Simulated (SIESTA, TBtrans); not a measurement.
# 21 atomic layers of ZnS(001), S-terminated, between Pd(100) leads (relaxed at zero bias, lead layers held): electron transport, part 2 of 3

Which level of theory is enough for the transmission of 21 atomic layers of ZnS(001), S-terminated, between Pd(100) leads (relaxed at zero bias, lead layers held)? The current runs along the third cell vector; the first and last atoms are layers of the leads.

SIESTA 5.4.2 and TBtrans 5.4.2; PBE, numerical atomic orbitals (DZP), PseudoDojo norm-conserving files converted to PSML; other levels are named step by step (the session's first sound run).

So far. Step 2 (Relaxation with the leads held): The path lists 4 of the run's 5 geometries; the energy of the last one is missing from the table. From the first geometry to the last the energy changes by -0.159 eV. Step 3 (One principal layer of the lead): SIESTA lists orbital radii in bohr. The longest on the lead's atoms, 7.50 bohr, is 3.97 Å, so two such orbitals overlap up to 7.94 Å; the nearest atoms of layers two apart are 10.05 Å apart.

In doubt: a PseudoDojo file used here is known to give poor structures and forces, which bears on pressures, cells, forces and phonons.

## 4. The junction at zero bias, case PBE, DZP, periodic

This step: PBE, numerical atomic orbitals (DZP), PseudoDojo norm-conserving files converted to PSML; periodic run of the junction (SIESTA 5.4.2).

System of this step: 21 atomic layers of ZnS(001), S-terminated, between Pd(100) leads as built, then relaxed. The cell holds 47 atoms: 26 Pd, 11 S and 10 Zn. Its edges and angles: a = 3.940 Å, b = 3.940 Å, c = 53.484 Å, α = 90.0°, β = 90.0°, γ = 90.0°. Regions: left electrode layer, 8 atoms (8 Pd); scattering region, 31 atoms (10 Pd, 11 S and 10 Zn); right electrode layer, 8 atoms (8 Pd). The structure's axis is c.

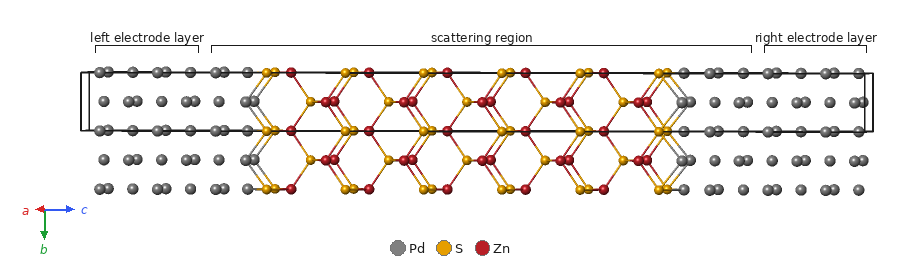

The cell of this step (palladium grey, sulfur orange, zinc red). 1×2×1 cells are drawn. Some periodic images of atoms are drawn too.

The junction runs as a periodic cell, and its Hamiltonian is saved for the transmission.

DEV.fdf reads:

```
SystemLabel DEV
NumberOfAtoms 47
NumberOfSpecies 3
%block ChemicalSpeciesLabel
  1 46 Pd
  2 16 S
  3 30 Zn
%endblock ChemicalSpeciesLabel
LatticeConstant 1.0 Ang
%block LatticeVectors
  3.940000 0.000000 0.000000
  0.000000 3.940000 0.000000
  0.000000 0.000000 53.483922
%endblock LatticeVectors
AtomicCoordinatesFormat Ang
%block AtomicCoordinatesAndAtomicSpecies
  0.000000 0.000000 0.985000 1
  1.970000 1.970000 0.985000 1
  1.970000 0.000000 2.955000 1
  0.000000 1.970000 2.955000 1
  0.000000 0.000000 4.925000 1
  1.970000 1.970000 4.925000 1
  1.970000 0.000000 6.895000 1
  0.000000 1.970000 6.895000 1
  0.000000 -0.000000 8.896108 1
  1.970000 1.970000 8.835474 1
  1.970000 0.000000 10.794529 1
  -0.000000 1.970000 10.942475 1
  0.000000 0.000000 12.374579 2
  1.970000 -0.000000 13.763826 3
  1.970000 1.970000 15.086623 2
  0.000000 1.970000 16.418044 3
  0.000000 0.000000 17.747608 2
  1.970000 0.000000 19.082841 3
  1.970000 1.970000 20.416687 2
  -0.000000 1.970000 21.752144 3
  -0.000000 -0.000000 23.086929 2
  1.970000 0.000000 24.422349 3
  1.970000 1.970000 25.757299 2
  -0.000000 1.970000 27.091997 3
  -0.000000 -0.000000 28.427472 2
  1.970000 0.000000 29.761908 3
  1.970000 1.970000 31.097945 2
  -0.000000 1.970000 32.431985 3
  0.000000 0.000000 33.768162 2
  1.970000 -0.000000 35.099031 3
  1.970000 1.970000 36.429043 2
  0.000000 1.970000 37.754614 3
  0.000000 -0.000000 39.141136 2
  1.970000 -0.000000 40.572130 1
  0.000000 1.970000 40.719494 1
  0.000000 0.000000 42.619701 1
  1.970000 1.970000 42.678623 1
  1.970000 0.000000 44.625762 1
  0.000000 1.970000 44.620437 1
  0.000000 0.000000 46.588922 1
  1.970000 1.970000 46.588922 1
  1.970000 0.000000 48.558922 1
  0.000000 1.970000 48.558922 1
  0.000000 0.000000 50.528922 1
  1.970000 1.970000 50.528922 1
  1.970000 0.000000 52.498922 1
  0.000000 1.970000 52.498922 1
%endblock AtomicCoordinatesAndAtomicSpecies
XC.Functional GGA
XC.Authors PBE
PAO.BasisSize DZP
PAO.EnergyShift 0.01 Ry
PAO.SplitNorm 0.15
Mesh.Cutoff 300 Ry
ElectronicTemperature 300 K
Spin non-polarized
MaxSCFIterations 200
SCF.MustConverge true
SCF.DM.Tolerance 0.0001
SCF.H.Tolerance 0.001 eV
SCF.Mixer.Method Pulay
SCF.Mixer.Weight 0.05
SCF.Mixer.History 10
WriteMullikenPop 1
%block kgrid.MonkhorstPack
  6 0 0 0.0
  0 6 0 0.0
  0 0 2 0.0
%endblock kgrid.MonkhorstPack
%block TS.Elecs
  Left
  Right
%endblock TS.Elecs
%block TS.Elec.Left
  HS ELEC.TSHS
  DM-init bulk
  chemical-potential Left
  semi-inf-direction -A3
  electrode-position 1
  bulk true
  Eta 0.0001 eV
  Out-of-core true
  tbt.Out-of-core false
%endblock TS.Elec.Left
%block TS.Elec.Right
  HS ELEC.TSHS
  DM-init bulk
  chemical-potential Right
  semi-inf-direction +A3
  electrode-position end -1
  bulk true
  Eta 0.0001 eV
  Out-of-core true
  tbt.Out-of-core false
%endblock TS.Elec.Right
%block TS.ChemPots
  Left
  Right
%endblock TS.ChemPots
%block TS.ChemPot.Left
  mu V/2
  contour.eq
    begin
      C-Left
      T-Left
    end
%endblock TS.ChemPot.Left
%block TS.Contour.C-Left
  part circle
  from -150.0 eV + V/2 to -10 kT + V/2
  points 40
  method g-legendre
%endblock TS.Contour.C-Left
%block TS.Contour.T-Left
  part tail
  from prev to inf
  points 10
  method g-fermi
%endblock TS.Contour.T-Left
%block TS.ChemPot.Right
  mu -V/2
  contour.eq
    begin
      C-Right
      T-Right
    end
%endblock TS.ChemPot.Right
%block TS.Contour.C-Right
  part circle
  from -150.0 eV - V/2 to -10 kT - V/2
  points 40
  method g-legendre
%endblock TS.Contour.C-Right
%block TS.Contour.T-Right
  part tail
  from prev to inf
  points 10
  method g-fermi
%endblock TS.Contour.T-Right
TS.Elecs.Neglect.Principal true
TS.Contours.Eq.Pole 2.5 eV
%block TS.Contours.nEq
  neq
%endblock TS.Contours.nEq
%block TS.Contour.nEq.neq
  part line
  from -|V|/2 - 5 kT to |V|/2 + 5 kT
  delta 0.02 eV
  method mid-rule
%endblock TS.Contour.nEq.neq
Diag.ParallelOverK true
SaveElectrostaticPotential true
DM.UseSaveDM true
SolutionMethod diagon
TS.HS.Save true
```

The run is started by

```bash
$ OMP_NUM_THREADS=1 mpirun -n 4 siesta DEV.fdf > periodic.scf0.out
```

Output:

```text
[set-up: chosen lines alone; mixer, timer, moment and ruler lines and repeats of a warning are left out throughout]
                           *  WELCOME TO SIESTA  *
reinit: Reading from file DEV.fdf
reinit: System Label: DEV
Semicore shell(s) with  8 electrons included in the valence for Pd
Semicore shell(s) with  8 electrons included in the valence for Zn
# WARNING: This information might be incomplete!
siesta: System type = bulk
initatomlists: Number of atoms, orbitals, and projectors:     47   827   846
redata: Spin configuration                          = none
redata: Mesh Cutoff                                 =   300.0000 Ry
redata: Max. number of SCF Iter                     =      200
Total number of electrons:   734.000000
siesta: k-grid: Number of k-points = 46
Attempting to read DM from file... Failed...
InitMesh: MESH = 48 x 48 x 576 = 1327104
InitMesh: Mesh cutoff (required, used) =   300.000   320.553 Ry
[...]
iscf     Eharris(eV)        E_KS(eV)     FreeEng(eV)     dDmax    Ef(eV) dHmax(eV)
   scf:    1   -35431.426288  -115871.302246  -115871.492763  1.113502 -0.850739**********
   scf:    2 11042499.088636  3337105.987961  3337105.703036128.489888  6.244013**********
   scf:    3  -954075.636328   -82037.513968   -82037.650738121.138461 -0.565952**********
   scf:    4  -143982.024046  -153356.231599  -153356.309499  7.298580 -2.222729449.145343
   scf:    5  -152385.679510  -155190.428307  -155190.516879  0.558011 -2.600433229.684228
   scf:    6  -146876.842989  -153401.377622  -153401.450378  1.589123 -1.814002471.712561
   scf:    7  -127011.261981  -148572.019075  -148572.081627  1.684295 -3.444642720.962859
   scf:    8  -147126.735831  -147859.084327  -147859.150635  0.059629 -3.415345763.934034
   scf:    9  -139039.122891  -143709.908330  -143709.960038  0.237810 -3.442695970.817002
   scf:   10  -148111.226620  -145969.071162  -145969.137739  0.158649 -3.591881872.085420
   scf:   11  -150734.862202  -148445.207955  -148445.277753  0.186848 -3.733610748.407317
   scf:   12  -155647.119983  -155728.506093  -155728.618739  0.539046 -3.916685 83.242654
   scf:   13  -155634.866545  -155700.508206  -155700.623475  0.095011 -3.947105122.502551
   scf:   14  -155913.014663  -155850.460642  -155850.596638  0.123771 -3.842221 83.984239
   scf:   15  -155845.522820  -155879.492115  -155879.628252  0.092402 -3.683136 64.750990
   scf:   16  -155965.612412  -155926.234380  -155926.377952  0.030462 -3.632295 45.121320
   scf:   17  -155902.548163  -155975.431038  -155975.594564  0.146800 -3.502452 41.287829
   scf:   18  -155912.431389  -155977.636869  -155977.785297  0.122317 -3.672057 32.149098
   scf:   19  -155689.790776  -155868.726318  -155868.864953  0.089280 -4.042265106.522767
   scf:   20  -156022.804853  -155958.903628  -155959.048813  0.062488 -3.987428 61.305900
   scf:   21  -155977.538446  -155977.047757  -155977.200249  0.057659 -4.022027 43.120793
   scf:   22  -154350.851138  -155521.151784  -155521.238592  0.293559 -3.517275192.862442
   scf:   23  -155948.012331  -155755.549419  -155755.649916  0.083162 -3.647824132.398236
   scf:   24  -155562.933877  -155665.232894  -155665.342568  0.070831 -3.570206157.297121
[... further lines left out ...]
   scf:   35  -156007.363695  -156007.294618  -156007.470629  0.010230 -3.666482  2.916693
   scf:   36  -156007.351155  -156007.434196  -156007.610347  0.008658 -3.658529  0.898317
   scf:   37  -156007.436798  -156007.443728  -156007.619913  0.003093 -3.651981  0.380147
   scf:   38  -156007.444506  -156007.444974  -156007.621226  0.001257 -3.649693  0.196326
   scf:   39  -156007.446309  -156007.446258  -156007.622641  0.003066 -3.649213  0.109325
   scf:   40  -156007.446725  -156007.446625  -156007.623059  0.001058 -3.648891  0.049812
   scf:   41  -156007.446782  -156007.446729  -156007.623173  0.000600 -3.649284  0.038381
   scf:   42  -156007.446764  -156007.446765  -156007.623234  0.000413 -3.649248  0.034476
   scf:   43  -156007.446771  -156007.446819  -156007.623341  0.001196 -3.649455  0.044562
   scf:   44  -156007.446747  -156007.446825  -156007.623383  0.000561 -3.649605  0.025775
   scf:   45  -156007.446815  -156007.446841  -156007.623388  0.000138 -3.649569  0.030970
   scf:   46  -156007.446804  -156007.446834  -156007.623410  0.000311 -3.649670  0.011487
   scf:   47  -156007.446801  -156007.446818  -156007.623416  0.000216 -3.649969  0.010782
   scf:   48  -156007.446777  -156007.446799  -156007.623421  0.000252 -3.650361  0.006580
   scf:   49  -156007.446780  -156007.446790  -156007.623422  0.000096 -3.650441  0.004404
   scf:   50  -156007.446766  -156007.446779  -156007.623421  0.000077 -3.650584  0.011759
   scf:   51  -156007.446763  -156007.446773  -156007.623423  0.000100 -3.650748  0.008011
   scf:   52  -156007.446751  -156007.446763  -156007.623423  0.000078 -3.650847  0.008973
   scf:   53  -156007.446747  -156007.446756  -156007.623425  0.000084 -3.650960  0.007337
   scf:   54  -156007.446746  -156007.446752  -156007.623423  0.000045 -3.650942  0.010926
   scf:   55  -156007.446747  -156007.446750  -156007.623425  0.000055 -3.651055  0.004121
   scf:   56  -156007.446749  -156007.446750  -156007.623426  0.000108 -3.651195  0.004639
   scf:   57  -156007.446745  -156007.446748  -156007.623426  0.000046 -3.651339  0.004929
   scf:   58  -156007.446753  -156007.446751  -156007.623427  0.000043 -3.651436  0.000933
SCF Convergence by DM+H criterion
max |DM_out - DM_in|         :     0.0000429387
max |H_out - H_in|      (eV) :     0.0009330911
SCF cycle converged after 58 iterations
[...]
siesta: E_KS(eV) =          -156007.4468
[...]
Max    0.170658    constrained
[...]
siesta: Final energy (eV):
siesta:  Band Struct. =  -24194.331220
siesta:       Kinetic =   58507.637982
siesta:       Hartree =  380139.846287
siesta:         Edftu =       0.000000
siesta:       Eso     =       0.000000
siesta:    Ext. field =       0.000000
siesta:         Exch. =  -20781.885570
siesta:         Corr. =   -1252.245881
siesta:     Bulk bias =       0.000000
siesta:   Exch.-corr. =  -22034.131452
siesta:  Ion-electron = -822797.723947
siesta:       Ion-ion =  250176.924379
siesta:       Ekinion =       0.000000
siesta: D3 dispersion =       0.000000
siesta:         Total = -156007.446751
siesta:         Fermi =      -3.651436
[...]
WARNING: BASIS_ENTHALPY and BASIS_HARRIS_ENTHALPY files are deprecated. They will be removed in future releases.
[...]
Job completed
Job completed
```

Wall time 25 min (4 MPI ranks of Arm Neoverse V2, shared host); peak memory 1.8 GiB.

This step gave:

* free energy: -156007.6234 eV
* Fermi energy: -3.651 eV
* orbitals: 827
* lead step: 0.002482 eV

This run is periodic; the leads' self-energies come in only at the next step. Counted from each run's Fermi level, the end layer's on-site energies lie 0.0025 eV from those of the bulk electrode, a small step on average.

## 5. Transmission at zero bias, case PBE, DZP, periodic

This step: PBE, numerical atomic orbitals (DZP), PseudoDojo norm-conserving files converted to PSML; Hamiltonian of the periodic cell between leads' self-energies (TBtrans 5.4.2).

With the Hamiltonian fixed, the transmission follows on an energy grid along the real axis; no further self-consistency is needed.

TBT.fdf reads:

```
TS.Voltage 0 eV
TBT.HS DEV.TSHS
%block TBT.k
  8 0 0 0.0
  0 8 0 0.0
  0 0 1 0.0
%endblock TBT.k
%block TBT.Contour.line
  from -1.02 eV to 1.02 eV
  delta 0.04 eV
  method mid-rule
%endblock TBT.Contour.line
TBT.T.Bulk true
TBT.DOS.Gf true
TBT.T.Eig 3
TBT.Elecs.Eta 0.0001 eV
%include DEV.fdf
```

The run is started by

```bash
$ OMP_NUM_THREADS=1 mpirun -n 4 tbtrans TBT.fdf > periodic.tbt0.out
```

Output:

```text
[set-up: chosen lines alone; mixer, timer, moment and ruler lines and repeats of a warning are left out throughout]
                           *  WELCOME TO TBtrans  *
reinit: Reading from file TBT.fdf
reinit: System Label: DEV
tbt: Number of transport k-points = 34
tbt: Electronic temperature (reference)             =  300.0000 K
tbt: No applied bias
tbt:           >> Electrodes <<
tbt: >> Left
tbt:   Chemical shift                               =    0.000000 eV
tbt:   Electronic temperature                       =  300.000000 K
tbt:   Electrode self-energy imaginary Eta          =  0.1000E-03 eV
tbt: >> Right
tbt:   Chemical shift                               =    0.000000 eV
tbt:   Electronic temperature                       =  300.000000 K
tbt:   Electrode self-energy imaginary Eta          =  0.1000E-03 eV
ts:              >> TBtrans contour <<
 Left principal cell is perfect!
 Right principal cell is perfect!
Region (31): [A]-device
  [ 9 -- 39 ]
  [ 1 -- 8 ]
  [ 9 -- 14 ]
  [ 40 -- 47 ]
  [ 33 -- 39 ]
Region (7): [TRI] device region
tbt: [memory] sum of electrode and sparse: 14.921 MB
tbt: Estimated file size of DEV.TBT.nc: 5.519 MB
[...]
Currents (ensure entire Fermi function window):
Left -> Right, V [V] / I [A]:  0.00000     V /  0.00000     A
Left -> Right, V [V] / P [W]:  0.00000     V /  0.00000     W
```

The job ended after 2.3 min (4 MPI ranks; peak memory 0.25 GiB).

Numbers from this step:

```
transmission at the Fermi level : 4.20e-5
open channels of the lead       : 3.509
conductance                     : 4.28e-5 G₀
conductance per area            : 2.14e10 S/m²
thermopower                     : -19.35 μV/K
```

One spin. Transmission against energy, zero at the Fermi level:

| energy (eV) | transmission |
| --- | --- |
| -1.000 | 1.6e-5 |
| -0.880 | 1.3e-5 |
| -0.760 | 1.1e-5 |
| -0.640 | 1.0e-5 |
| -0.520 | 1.1e-5 |
| -0.400 | 1.4e-5 |
| -0.280 | 1.8e-5 |
| -0.160 | 2.6e-5 |
| -0.040 | 4.0e-5 |
| 0.000 | 4.2e-5 |
| 0.040 | 4.6e-5 |
| 0.160 | 7.8e-5 |
| 0.280 | 1.6e-4 |
| 0.400 | 4.8e-4 |
| 0.520 | 0.00241 |
| 0.640 | 0.0153 |
| 0.760 | 0.00788 |
| 0.880 | 0.00627 |
| 1.000 | 0.00913 |

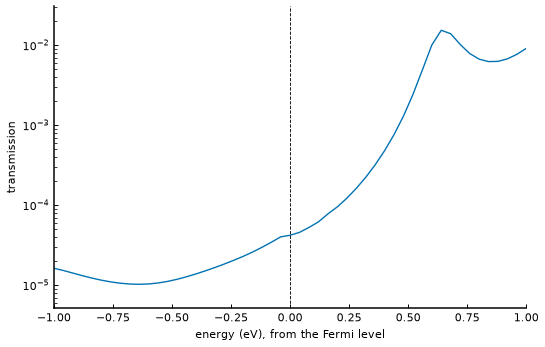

Transmission, plotted against energy.

At the mean Fermi level; k in fractions of b1, b2. Transmission by k:

| k1 | k2 | weight | t |
| --- | --- | --- | --- |
| -0.375 | 0 | 0.03125 | 2.97e-8 |
| -0.25 | 0 | 0.03125 | 1.59e-7 |
| -0.125 | 0 | 0.03125 | 7.61e-6 |
| 0 | 0 | 0.01562 | 0.002597 |
| 0.5 | 0 | 0.01562 | 4.29e-8 |
| -0.375 | 0.125 | 0.03125 | 6.56e-11 |
| -0.25 | 0.125 | 0.03125 | 1.47e-9 |
| -0.125 | 0.125 | 0.03125 | 1.51e-5 |
| 0 | 0.125 | 0.03125 | 6.84e-6 |
| 0.125 | 0.125 | 0.03125 | 1.51e-5 |
| 0.25 | 0.125 | 0.03125 | 1.47e-9 |
| 0.375 | 0.125 | 0.03125 | 6.56e-11 |
| 0.5 | 0.125 | 0.03125 | 5.56e-11 |
| -0.375 | 0.25 | 0.03125 | 1.15e-10 |
| -0.25 | 0.25 | 0.03125 | 5.40e-9 |
| -0.125 | 0.25 | 0.03125 | 1.29e-9 |
| 0 | 0.25 | 0.03125 | 1.70e-7 |
| 0.125 | 0.25 | 0.03125 | 1.29e-9 |
| 0.25 | 0.25 | 0.03125 | 5.40e-9 |
| 0.375 | 0.25 | 0.03125 | 1.15e-10 |
| 0.5 | 0.25 | 0.03125 | 6.08e-17 |
| -0.375 | 0.375 | 0.03125 | 1.50e-8 |
| -0.25 | 0.375 | 0.03125 | 1.28e-10 |
| -0.125 | 0.375 | 0.03125 | 1.21e-10 |
| 0 | 0.375 | 0.03125 | 2.74e-8 |
| 0.125 | 0.375 | 0.03125 | 1.21e-10 |
| 0.25 | 0.375 | 0.03125 | 1.28e-10 |
| 0.375 | 0.375 | 0.03125 | 1.50e-8 |
| 0.5 | 0.375 | 0.03125 | 7.14e-14 |
| -0.375 | 0.5 | 0.03125 | 9.11e-15 |
| -0.25 | 0.5 | 0.03125 | 2.64e-13 |
| -0.125 | 0.5 | 0.03125 | 6.99e-11 |
| 0 | 0.5 | 0.01562 | 4.19e-8 |
| 0.5 | 0.5 | 0.01562 | 5.11e-13 |

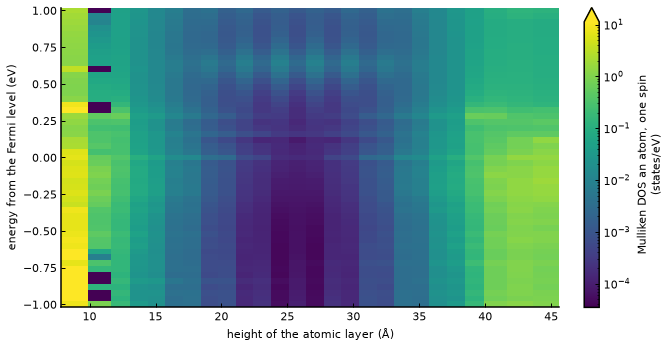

Mulliken DOS an atom, one spin over height of the atomic layer and energy from the Fermi level.

One spin. The open channels of the lead by energy, zero at the Fermi level:

| energy (eV) | open channels of the lead |
| --- | --- |
| -1.000 | 4.49 |
| -0.880 | 4.43 |
| -0.760 | 4.75 |
| -0.640 | 4.62 |
| -0.520 | 4.37 |
| -0.400 | 4.49 |
| -0.280 | 4.62 |
| -0.160 | 4.93 |
| -0.040 | 3.68 |
| 0.000 | 3.51 |
| 0.040 | 3.01 |
| 0.160 | 1.64 |
| 0.280 | 1.33 |
| 0.400 | 1.27 |
| 0.520 | 1.27 |
| 0.640 | 1.27 |
| 0.760 | 1.27 |
| 0.880 | 1.27 |
| 1.000 | 1.51 |

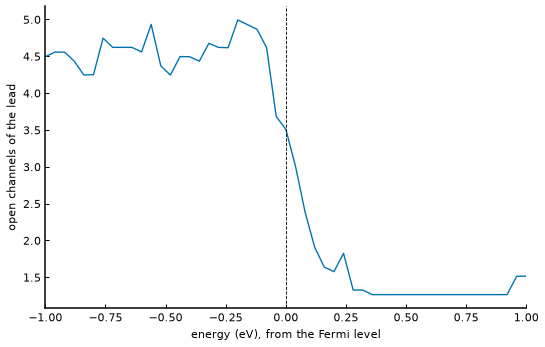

Open channels of the lead, plotted against energy.

The density of states, device has structure finer than the step of the table below, so its rows give means over 0.2 eV, whole bins alone (the curve runs from -1 to 1 eV). Peaks (eV: height): -0.92: 74.4, 0.32: 68.0.

One spin; device region. Density of states, device against energy, zero at the Fermi level; means over each step:

| energy (eV) | density of states, device (states/eV) |
| --- | --- |
| -0.8 | 30.2 |
| -0.6 | 24.6 |
| -0.4 | 20.4 |
| -0.2 | 20.4 |
| 0.0 | 18.5 |
| 0.2 | 10.5 |
| 0.4 | 16.2 |
| 0.6 | 4.08 |
| 0.8 | 3.60 |

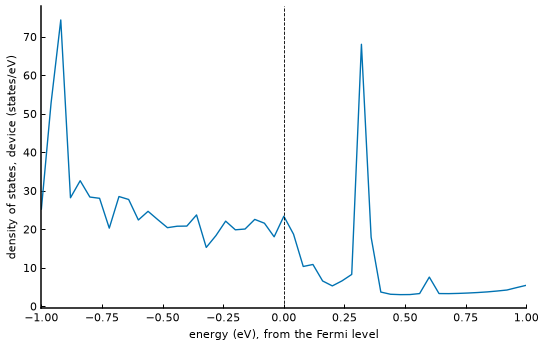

Density of states, device against energy.

Eigenchannel transmission against energy, zero at the Fermi level:

| energy (eV) | channel 1 | channel 2 |
| --- | --- | --- |
| -1.000 | 1.6e-5 | 3.6e-8 |
| -0.920 | 1.4e-5 | 2.8e-8 |
| -0.800 | 1.2e-5 | 2.1e-8 |
| -0.720 | 1.1e-5 | 1.8e-8 |
| -0.600 | 1.0e-5 | 1.4e-8 |
| -0.520 | 1.1e-5 | 1.0e-8 |
| -0.400 | 1.4e-5 | 4.7e-9 |
| -0.320 | 1.7e-5 | 3.4e-9 |
| -0.200 | 2.3e-5 | 2.3e-9 |
| -0.120 | 3.0e-5 | 1.7e-9 |
| 0.000 | 4.2e-5 | 1.6e-9 |
| 0.120 | 6.2e-5 | 1.6e-9 |
| 0.200 | 9.5e-5 | 1.7e-9 |
| 0.320 | 2.2e-4 | 2.1e-9 |
| 0.400 | 4.8e-4 | 2.4e-9 |
| 0.480 | 0.00130 | 2.9e-9 |
| 0.600 | 0.0100 | 3.9e-9 |
| 0.720 | 0.0102 | 5.6e-9 |
| 0.800 | 0.00669 | 7.4e-9 |
| 0.880 | 0.00627 | 1.0e-8 |
| 1.000 | 0.00913 | 1.7e-8 |

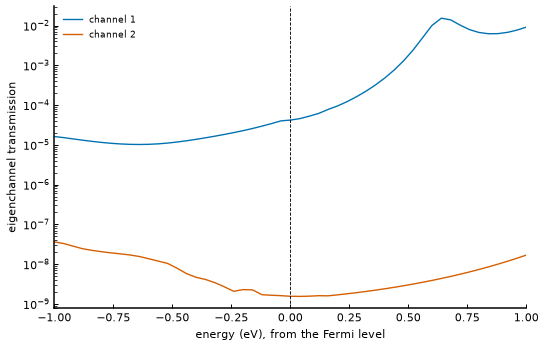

Eigenchannel transmission, plotted against energy.

The conductance is 4.3e-5 G0. At the Fermi level one eigenchannel carries it, with T = 4.2e-5 (means over the transverse mesh). The thermopower is negative, since T(E) rises through the Fermi level. The layers next to the electrodes carry up to 29 times the density of states of their neighbours, as a mean over the energy window, which a clean join to the bulk electrodes would not give, so these densities of states aren't the junction's own. In two junctions of this kind that were run again with their own Hamiltonian in the electrode layers, the excess vanished and the conductance moved by 4 and 5 % (one of them with a smaller broadening too); single k-points can move more. A single transverse k-point gives 97 % of T at the Fermi level, so the value hangs on the mesh. By hand: With G0 = 2e²/h = 77.48 µS, G = 4.3e-5 × 77.48 µS = 0.00332 µS, a resistance of 301 MΩ a cell. Mott's formula S = −(π²k²T/3e) d ln T/dE has the factor 7.33 µV/K × eV at 300 K; T(−0.05 eV) = 3.87e-5 and T(+0.05 eV) = 4.74e-5 give a slope of 2.05 per eV and S ≈ -15.0 µV/K, against -19.4 from the full integral. Per area that is a resistance of 46.8 Ω µm². The largest transmission lies at normal incidence, 0.0026.

## 6. Self-consistent junction, 0 V, case basis SZP

This step: PBE, numerical atomic orbitals (SZP), PseudoDojo norm-conserving files converted to PSML; periodic run of the junction (SIESTA 5.4.2).

Changed here: basis SZP. A smaller basis is cheaper as a rule and a larger one more complete; the conductance shows what that is worth. The electrode was run again at this level first.

Edit DEV.fdf of step 4 so:

```diff
@@ -66,3 +66,3 @@
 XC.Authors PBE
-PAO.BasisSize DZP
+PAO.BasisSize SZP
 PAO.EnergyShift 0.01 Ry
```

The run is started by

```bash
$ OMP_NUM_THREADS=1 mpirun -n 4 siesta DEV.fdf > szp.scf0.out
```

Output:

```text
[...]
initatomlists: Number of atoms, orbitals, and projectors:     47   567   846
siesta: k-grid: Number of k-points = 46
Attempting to read DM from file... Failed...
InitMesh: MESH = 48 x 48 x 576 = 1327104
[...]
iscf     Eharris(eV)        E_KS(eV)     FreeEng(eV)     dDmax    Ef(eV) dHmax(eV)
[...]
scf:   59  -155990.452951  -155990.452953  -155990.632298  0.000023 -3.684594  0.001959
   scf:   60  -155990.452956  -155990.452955  -155990.632298  0.000024 -3.684494  0.002308
   scf:   61  -155990.452951  -155990.452953  -155990.632298  0.000016 -3.684573  0.001214
   scf:   62  -155990.452955  -155990.452954  -155990.632298  0.000010 -3.684532  0.000558
[...]
SCF Convergence by DM+H criterion
max |DM_out - DM_in|         :     0.0000098825
max |H_out - H_in|      (eV) :     0.0005580744
SCF cycle converged after 62 iterations
siesta:         Total = -155990.452954
siesta:         Fermi =      -3.684532
Job completed
```

Run time: 9.9 min. Hardware: 4 MPI ranks; peak memory 1.4 GiB.

This step gave:

* free energy: -155990.6323 eV
* Fermi energy: -3.685 eV
* orbitals: 567
* lead step: 0.005050 eV

Counted from each run's Fermi level, the end layer's on-site energies lie 0.0051 eV from those of the bulk electrode, a small step on average. The largest force on an atom between the electrode layers is 0.43 eV/Å.

[end of part 2 of 3]

[Logs are printed without paths, hosts, clocks, repeated set-up lines and the standing remarks that a program may print on its own settings, such as how far it seeks lower states.]

[Hosts, paths, dates, database ids (printed as entryN), source tags and the programs' standing remarks are cut or masked in the printed files.]

[The hand estimate by Mott's formula is printed only where it lies within 25 % of the full integral.]
